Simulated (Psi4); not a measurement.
# CHI3 (SMILES IC(I)I): HF/3-21G

What is the vertical ionisation energy of CHI3 at HF/3-21G? 

The calculation is run with Psi4 1.11.

### 1 The molecule

CHI3 has 5 atoms, charge 0, and is taken as a singlet. SMILES: `IC(I)I`. The coordinates come from a PBE0-D4/def2-TZVP relaxation.

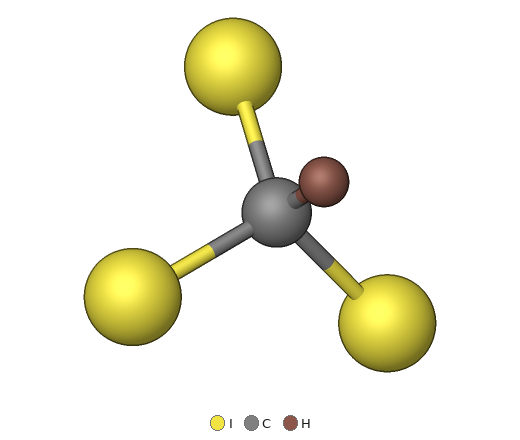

Viewed from a chosen angle; iodine yellow, carbon grey, hydrogen brown.

### 2 Energy and gradient at HF/3-21G

Contents of calc.py:

```python
import psi4

psi4.set_memory('2200 MB')
psi4.set_num_threads(1)
psi4.set_output_file('chi3.out', False)

geom = psi4.geometry("""
0 1
I
C 1 2.129031
I 2 2.129028 1 112.67587
I 2 2.129035 3 112.67511 1 -128.8588
H 2 1.083333 3 106.03859 4 -115.56958
symmetry c1
no_reorient
no_com
""")

psi4.set_options({
    'basis': '3-21G',
    'puream': True,
    'e_convergence': 1e-09,
    'd_convergence': 1e-08,
    'scf_type': 'pk',
})

e_tot, wfn = psi4.gradient("scf", return_wfn=True)
print('gradient / Eh bohr^-1')
print(e_tot.np.round(6))
print(f'energy = {wfn.energy():.10f} Eh')
```

Launch:

```
$ python calc.py
```

chi3.out:

```text
[...]
  Running in c1 symmetry.
[...]
  Nuclear repulsion = 1530.156265517307020
[...]
  Multiplicity = 1
[...]
  Nalpha       = 83
  Nbeta        = 83
[...]
    Number of basis functions: 104
[...]
   @RHF iter   1: -20699.93950406163640   -3.44073e+00   4.89559e-03 DIIS/ADIIS
[...]
   @RHF iter  10: -20700.12304954523643    1.09139e-11   3.07774e-09 DIIS
[...]
    Orbital Energies [Eh]
    ---------------------
    Doubly Occupied:
       1A   -1170.023395     2A   -1170.023394     3A   -1170.023190
       4A   -180.065344     5A   -180.065343     6A   -180.065332
       7A   -168.308067     8A   -168.307921     9A   -168.307920
      10A   -168.306863    11A   -168.306810    12A   -168.306810
      13A   -168.306773    14A   -168.306772    15A   -168.306736
      16A    -37.835980    17A    -37.835980    18A    -37.835933
      19A    -32.728236    20A    -32.728214    21A    -32.728213
      22A    -32.723429    23A    -32.723429    24A    -32.723420
      25A    -32.723407    26A    -32.723396    27A    -32.723396
      28A    -24.179332    29A    -24.179309    30A    -24.179309
      31A    -24.177584    32A    -24.177395    33A    -24.177394
      34A    -24.177286    35A    -24.177286    36A    -24.177278
[...]
  @RHF Final Energy: -20700.12304954523643
   => Energetics <=
    Nuclear Repulsion Energy =           1530.1562655173070198
    One-Electron Energy =              -31538.0673318451736122
    Two-Electron Energy =                9307.7880167826315301
    Total Energy =                     -20700.1230495452327887
[...]
 Multipole Moments:
 ------------------------------------------------------------------------------------
     Multipole            Electronic (a.u.)      Nuclear  (a.u.)        Total (a.u.)
 ------------------------------------------------------------------------------------
 L = 1.  Multiply by 2.5417464519 to convert [e a0] to [Debye]
 Dipole X            :          2.1858480           -2.4811269           -0.2952790
 Dipole Y            :         -1.0459847            1.1872655            0.1412808
 Dipole Z            :         -0.6965143            0.7906017            0.0940874
 Magnitude           :                                                    0.3405912
[...]
  -Total Gradient:
     Atom            X                  Y                   Z
    ------   -----------------  -----------------  -----------------
       1        0.002351131001    -0.001126749031     0.023376286103
       2        0.016600658602    -0.007946925694    -0.005291405957
       3        0.002353980335     0.021137256729    -0.010051204124
       4       -0.014983383029    -0.015092581546    -0.010048816225
       5       -0.006322385957     0.003029001707     0.002015138380
[...]
```

On the terminal:

```text
gradient / Eh bohr^-1
[[ 0.002351 -0.001127  0.023376]
 [ 0.016601 -0.007947 -0.005291]
 [ 0.002354  0.021137 -0.010051]
 [-0.014983 -0.015093 -0.010049]
 [-0.006322  0.003029  0.002015]]
energy = -20700.1230495452 Eh
```

Wall time 11 s (1 thread of Intel Xeon Platinum 8375C at 2.90GHz (Ice Lake), shared host); peak memory 0.41 GiB.

### 3 The doublet cation

Contents of job.dat:

```
memory 2200 mb

molecule {
  1 2
  I     -0.690200     1.377780     1.420020
  C      0.062300     0.080160    -0.090840
  I      1.554280    -1.251560     0.639420
  I     -1.484120    -0.923940    -1.155340
  H      0.557720     0.717560    -0.813260
  symmetry c1
}

set basis 3-21G
set reference uhf
set puream true
set e_convergence 1e-09
set d_convergence 1e-08
set scf_type pk
set maxiter 100

result, w = gradient("hf", return_wfn=True)
oeprop(w, "WIBERG_LOWDIN_INDICES", "MULLIKEN_CHARGES", "QUADRUPOLE")
```

Launch:

```
$ psi4 -n 1 job.dat job.out
```

job.out (excerpt; [...] marks lines left out):

```text
[...]
  Running in c1 symmetry.
[...]
  Nuclear repulsion = 1530.156118888493666
[...]
  Multiplicity = 2
[...]
  Nalpha       = 83
  Nbeta        = 82
[...]
    Number of basis functions: 104
[...]
   @UHF iter   1: -20699.61397933029730   -3.11520e+00   4.70012e-03 DIIS/ADIIS
[...]
   @UHF iter  16: -20699.78358346774985    7.27596e-12   4.62941e-09 DIIS
[...]
   @S^2 Observed:                7.574917618E-01
[...]
  @UHF Final Energy: -20699.78358346774985
   => Energetics <=
    Nuclear Repulsion Energy =           1530.1561188884936655
    One-Electron Energy =              -31503.0118376082718896
    Two-Electron Energy =                9273.0721352520286018
    Total Energy =                     -20699.7835834677462117
  UHF NO Occupations:
  HONO-2 :   81  A 1.9985256
  HONO-1 :   82  A 1.9985253
[...]
  -Total Gradient:
     Atom            X                  Y                   Z
    ------   -----------------  -----------------  -----------------
       1        0.004730549238    -0.005353298222    -0.008983163767
       2       -0.009390481826    -0.012082972819     0.013697848032
       3       -0.006603632805     0.007919515398    -0.005043341038
       4        0.008738895485     0.006264811724     0.004015841737
       5        0.002524669931     0.003251942137    -0.003687183691
[...]
 Multipole Moments:
 ------------------------------------------------------------------------------------
     Multipole            Electronic (a.u.)      Nuclear  (a.u.)        Total (a.u.)
 ------------------------------------------------------------------------------------
 L = 1.  Multiply by 2.5417464519 to convert [e a0] to [Debye]
 Dipole X            :         -1.1501291            1.3088077            0.1586786
 Dipole Y            :         -1.4796123            1.6838954            0.2042831
 Dipole Z            :          1.6770041           -1.9084446           -0.2314405
 Magnitude           :                                                    0.3470954
 L = 2.  Multiply by 1.3450342976 to convert [e a0^2] to [Debye ang]
 Quadrupole XX       :      -1001.0125385          943.5407932          -57.4717453
 Quadrupole XY       :        312.6344837         -315.2967326           -2.6622489
[...]
  Mulliken Charges: (a.u.)
   Center  Symbol    Alpha    Beta     Spin     Total
[...]
```

It took 12 s on 1 thread of Intel Xeon Platinum 8375C at 2.90GHz (Ice Lake), shared host; peak memory 0.41 GiB.

### 4 Summary of results

Level: HF/3-21G.

| quantity | value |
| --- | --- |
| singlet CHI3: total energy | -20700.12305 Eh |
| singlet CHI3: dipole moment | 0.87 D |
| singlet CHI3: HOMO energy | -9.54 eV |
| singlet CHI3: LUMO energy | 0.87 eV |
| singlet CHI3: HOMO–LUMO gap | 10.41 eV |
| singlet CHI3: largest force on an atom | 1.210 eV/Å |
| doublet cation: total energy | -20699.78358 Eh |
| doublet cation: HOMO energy (highest over α and β) | -13.87 eV |
| doublet cation: LUMO energy (lowest over α and β) | -8.94 eV |
| doublet cation: ⟨S²⟩ | 0.757 |
| doublet cation: largest force on an atom | 1.056 eV/Å |
| vertical ionisation energy (to the doublet cation) | 9.237 eV |

**Reading.** Removing an electron at fixed nuclei costs 9.24 eV (213 kcal/mol). The largest force (singlet CHI3) is 1.21 eV/Å: the shape isn't a stationary point for this species at this level. The negative HOMO energy of the first species, 9.54 eV, lies 0.31 eV above that difference. Relativity is left out (singlet CHI3) although the molecule holds a heavy atom. Relativity is left out (doublet cation) although the molecule holds a heavy atom.
